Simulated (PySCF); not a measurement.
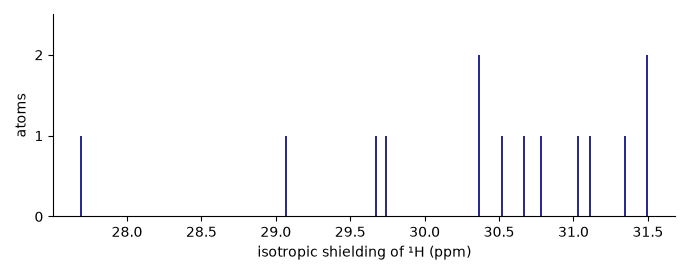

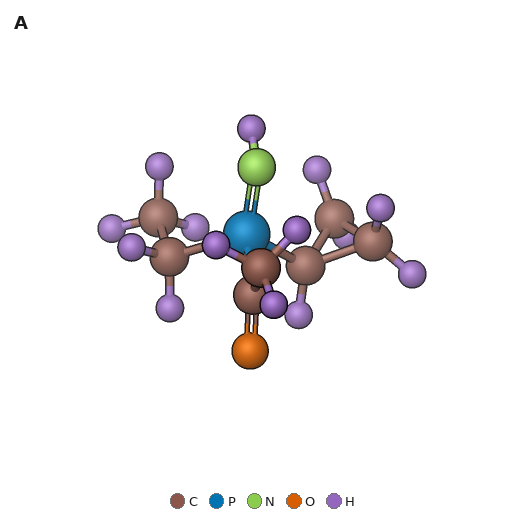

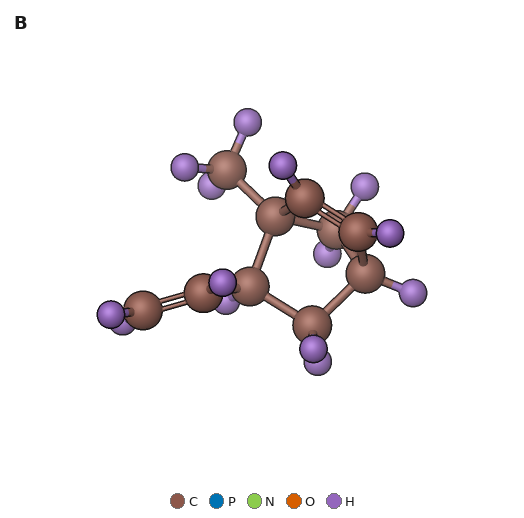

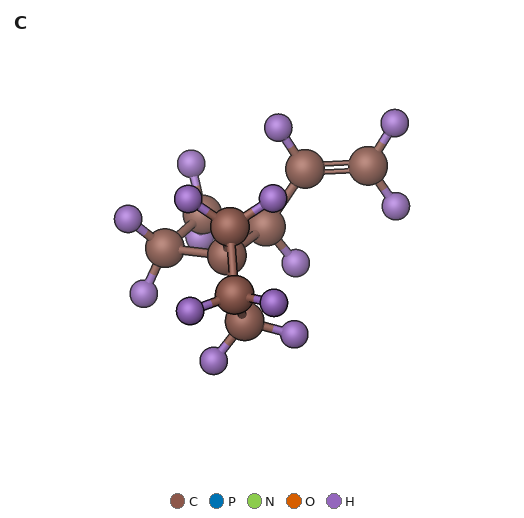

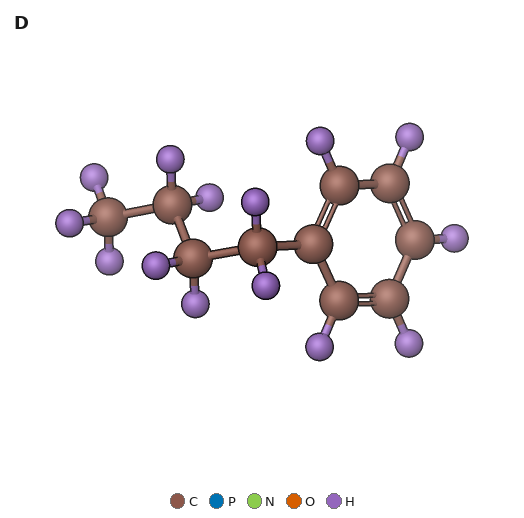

The sticks are computed shieldings of one of the molecules, for one fixed geometry (GFN2-xTB) with near-equal lines merged to their mean. Low shielding means a high chemical shift. Method: GIAO PBE0/pcSseg-1 NMR shielding, non-relativistic, gas phase (PySCF 2.14.0).

Match the spectrum to a structure.

Answer. A, `CC[P@@](=N)(C(C)=O)C1CC1`. Its 14 H atoms give lines at 27.69, 29.07, 29.67, 29.74, 30.37 (2 atoms), 30.52, 30.67, 30.78, 31.03, 31.11, 31.35, 31.49 (2 atoms) ppm.

The geometry is semi-empirical. Around P such bond lengths and angles can be off by a tenth of an ångström or more and by several degrees, and values that hang on the shape move with them.

Timing: 4 timed runs behind this (PBE0/pcSseg-1 NMR shielding; inputs of 23 to 24 atoms) took 48 to 88 s of wall time each, on one thread of various Arm Neoverse processors. The hosts were shared with other jobs.
